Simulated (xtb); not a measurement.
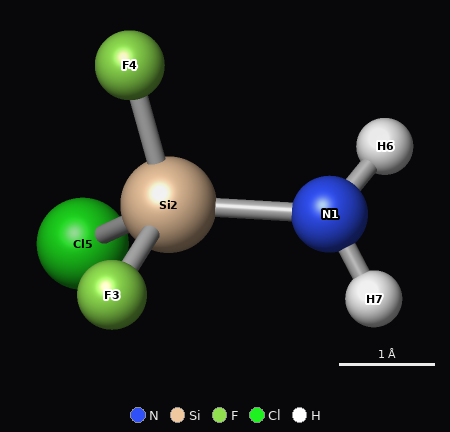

The structure as given in the input (ball-and-stick view, seen at a tilt; atoms are numbered from 1 in the order of the input). Bond lengths as drawn: Cl–Si 1.99 Å, F–Si 1.59 Å, H–N 1.01 Å and N–Si 1.70 Å.

## Run report: SiNH$_{2}$ClF$_{2}$, property calculation

- system: SiNH$_{2}$ClF$_{2}$, SMILES N[Si](F)(F)Cl
- method: GFN1-xTB (xtb 6.7.1 later snapshot)

The geometry comes from this level: GFN2-xTB.

Input file (start.xyz)
```
7
ClF2H2NSi
N     -0.70347000     0.54571000     0.64606000
Si     0.38101000    -0.37890000    -0.28144000
F      1.59168000    -0.78523000     0.67048000
F     -0.34226000    -1.76023000    -0.60632000
Cl     1.11493000     0.38179000    -1.96639000
H     -1.65851000     0.66351000     0.35530000
H     -0.38338000     1.33335000     1.18231000
```

Machine: 1 thread of Arm Neoverse V1, 24 GiB of memory available, shared host.

Launch command:
```bash
xtb start.xyz --gfn 1 --esp > start.out 2> xtb.err
```

What the program printed
```
* xtb version 6.7.1
   ID    Z sym.   atoms
    1    7 N      1
    2   14 Si     2
    3    9 F      3, 4
    4   17 Cl     5
    5    1 H      6, 7

           -------------------------------------------------
          |                Calculation Setup                |
           -------------------------------------------------

          program call               : xtb start.xyz --gfn 1 --esp
          coordinate file            : start.xyz
          omp threads                :                     1

           -------------------------------------------------
          |                 G F N 1 - x T B                 |
           -------------------------------------------------

      * Hamiltonian:
        H0-scaling (s, p, d)           1.850000    2.250000    2.000000
        zeta-weighting                 0.000000
      * Dispersion:
        s8                             2.400000
        a1                             0.630000
        a2                             5.000000
        s9                             0.000000
      * Repulsion:
        kExp                           1.500000
        rExp                           1.000000
      * Coulomb:
        alpha                          2.000000
        third order                    atomic
        anisotropic                    false
      * Halogen bond correction:
        rad-scale                      1.300000
        damping                        0.440000

          ...................................................
          :                      SETUP                      :
          :.................................................:
          :  # basis functions                  36          :
          :  # atomic orbitals                  34          :
          :  # shells                           16          :
          :  # electrons                        32          :
          :  # halogen bonds                     1          :
          :  max. iterations                   250          :
          :  Hamiltonian                  GFN1-xTB          :
          :  restarted?                      false          :
          :  GBSA solvation                  false          :
          :  PC potential                    false          :
          :  electronic temp.          300.0000000     K    :
          :  accuracy                    1.0000000          :
          :  -> integral cutoff          0.2500000E+02      :
          :  -> integral neglect         0.1000000E-07      :
          :  -> SCF convergence          0.1000000E-05 Eh   :
          :  -> wf. convergence          0.2000000E-04 e    :
          :  Broyden damping             0.4000000          :
          :  net charge                          0          :
          :  unpaired electrons                  0          :
          ...................................................

 iter      E             dE          RMSdq      gap      omega  full diag
   1    -21.0108155 -0.210108E+02  0.787E+00    7.09       0.0  T
   2    -21.0174996 -0.668408E-02  0.467E+00    7.32       1.0  T
   3    -20.9974012  0.200984E-01  0.136E+00    7.17       1.0  T
   4    -21.0201462 -0.227450E-01  0.218E-01    7.35       1.0  T
   5    -21.0205267 -0.380534E-03  0.606E-02    7.33       1.0  T
   6    -21.0205383 -0.115821E-04  0.469E-03    7.33       8.1  T
   7    -21.0205384 -0.104928E-06  0.705E-04    7.33      53.6  T
   8    -21.0205384 -0.794842E-09  0.307E-04    7.33     122.9  T
   9    -21.0205384 -0.147320E-09  0.448E-05    7.33     843.5  T
  10    -21.0205384 -0.423483E-11  0.244E-06    7.33   15513.7  T

   *** convergence criteria satisfied after 10 iterations ***

         #    Occupation            Energy/Eh            Energy/eV
      -------------------------------------------------------------
         1        2.0000           -0.9171021             -24.9556
       ...           ...                  ...                  ...
        10        2.0000           -0.5257120             -14.3054
        11        2.0000           -0.5127737             -13.9533
        12        2.0000           -0.5104875             -13.8911
        13        2.0000           -0.4897066             -13.3256
        14        2.0000           -0.4790373             -13.0353
        15        2.0000           -0.4745524             -12.9132
        16        2.0000           -0.4202649             -11.4360 (HOMO)
        17                         -0.1508927              -4.1060 (LUMO)
        18                         -0.1218022              -3.3144
        19                         -0.1026901              -2.7943
        20                         -0.0871738              -2.3721
        21                         -0.0603224              -1.6415
       ...                                ...                  ...
        34                          1.2477746              33.9537
      -------------------------------------------------------------
                  HL-Gap            0.2693722 Eh            7.3300 eV
             Fermi-level           -0.2855788 Eh           -7.7710 eV

 SCC (total)                   0 d,  0 h,  0 min,  0.006 sec
 SCC setup                      ...        0 min,  0.000 sec (  1.197%)
 Dispersion                     ...        0 min,  0.000 sec (  0.461%)
 classical contributions        ...        0 min,  0.000 sec (  0.163%)
 integral evaluation            ...        0 min,  0.001 sec ( 23.304%)
 iterations                     ...        0 min,  0.002 sec ( 37.072%)
 molecular gradient             ...        0 min,  0.002 sec ( 35.685%)
 printout                       ...        0 min,  0.000 sec (  1.883%)

         :::::::::::::::::::::::::::::::::::::::::::::::::::::
         ::                     SUMMARY                     ::
         :::::::::::::::::::::::::::::::::::::::::::::::::::::
         :: total energy             -20.923888118448 Eh    ::
         :: gradient norm              0.024417030226 Eh/a0 ::
         :: HOMO-LUMO gap              7.329990829946 eV    ::
         ::.................................................::
         :: SCC energy               -21.020538434017 Eh    ::
         :: -> electrostatic           0.044189099748 Eh    ::
         :: repulsion energy           0.098828862347 Eh    ::
         :: dispersion energy         -0.002178546778 Eh    ::
         :: halogen bond corr.         0.000000000000 Eh    ::
         :: add. restraining           0.000000000000 Eh    ::
         :: total charge               0.000000000000 e     ::
         :::::::::::::::::::::::::::::::::::::::::::::::::::::

           -------------------------------------------------
          |                Property Printout                |
           -------------------------------------------------

    * Orbital Energies and Occupations

         #    Occupation            Energy/Eh            Energy/eV
      -------------------------------------------------------------
         1        2.0000           -0.9171021             -24.9556
       ...           ...                  ...                  ...
         4        2.0000           -0.7445597             -20.2605
         5        2.0000           -0.5827661             -15.8579
         6        2.0000           -0.5570720             -15.1587
         7        2.0000           -0.5479369             -14.9101
         8        2.0000           -0.5441078             -14.8059
         9        2.0000           -0.5364834             -14.5985
        10        2.0000           -0.5257120             -14.3054
        11        2.0000           -0.5127737             -13.9533
        12        2.0000           -0.5104875             -13.8911
        13        2.0000           -0.4897066             -13.3256
        14        2.0000           -0.4790373             -13.0353
        15        2.0000           -0.4745524             -12.9132
        16        2.0000           -0.4202649             -11.4360 (HOMO)
        17                         -0.1508927              -4.1060 (LUMO)
        18                         -0.1218022              -3.3144
        19                         -0.1026901              -2.7943
        20                         -0.0871738              -2.3721
        21                         -0.0603224              -1.6415
        22                         -0.0479209              -1.3040
        23                         -0.0465256              -1.2660
        24                          0.0211715               0.5761
        25                          0.0233107               0.6343
        26                          0.0596023               1.6219
        27                          0.0755627               2.0562
       ...                                ...                  ...
        34                          1.2477746              33.9537
      -------------------------------------------------------------
                  HL-Gap            0.2693722 Eh            7.3300 eV
             Fermi-level           -0.2855788 Eh           -7.7710 eV

  Mulliken/CM5 charges         n(s)   n(p)   n(d)
     1     -0.46580 -0.88296   1.409  4.056  0.000
     2      0.57876  0.50552   0.871  1.309  1.241
     3     -0.23718 -0.21367   1.757  5.480  0.000
     4     -0.23723 -0.21371   1.757  5.480  0.000
     5     -0.06462 -0.01167   1.886  5.191 -0.012
     6      0.21325  0.40847   0.787  0.000  0.000
     7      0.21282  0.40802   0.787  0.000  0.000

Wiberg/Mayer (AO) data.
largest (>0.10) Wiberg bond orders for each atom

 ---------------------------------------------------------------------------
     #   Z sym  total        # sym  WBO       # sym  WBO       # sym  WBO
 ---------------------------------------------------------------------------
     1   7      3.210 --     2      1.290     7      0.914     6      0.913
     2  14      5.165 --     5      1.370     1      1.290     4      1.220
                             3      1.220
     3   9      1.301 --     2      1.220
     4   9      1.301 --     2      1.220
     5  17      1.483 --     2      1.370
     6   1      0.955 --     1      0.913
     7   1      0.956 --     1      0.914
 ---------------------------------------------------------------------------

Topologies differ in total number of bonds
Writing topology from bond orders to xtbtopo.mol

 dipole moment from electron density (au)
     X       Y       Z
  -0.6954   1.1709   0.1422  total (Debye):    3.480

 ESP plotting routine
 writing <xtb_esp.dat> and <xtb_esp_profile.dat>
 generated          252  surface points
 computing CAO density maxtrix ...
 computing primitive pair data ...
 number of prim pairs       12616
         252  points read.
 computing ESP ...
maximum/minimum/av ESP value :    0.065548   -0.043210    0.010625

           -------------------------------------------------
          | TOTAL ENERGY              -20.923888118448 Eh   |
          | GRADIENT NORM               0.024417030226 Eh/α |
          | HOMO-LUMO GAP               7.329990829946 eV   |
           -------------------------------------------------

------------------------------------------------------------------------
------------------------------------------------------------------------
 total:
 *  cpu-time:     0 d,  0 h,  0 min,  1.308 sec
 * ratio c/w:     0.999 speedup
 SCF:
 *  cpu-time:     0 d,  0 h,  0 min,  0.006 sec
 * ratio c/w:     1.000 speedup
```

Standard error
```
normal termination of xtb
```

Key numbers

```csv
quantity,value
outcome,converged
electrons treated,32
total energy,−20.923888 hartree
dispersion energy,−0.002179 hartree
basis functions,36
HOMO,−11.44 eV
LUMO,−4.11 eV
dipole moment,3.48 D
wall time,1.4 s
peak memory,0.072 GiB
```
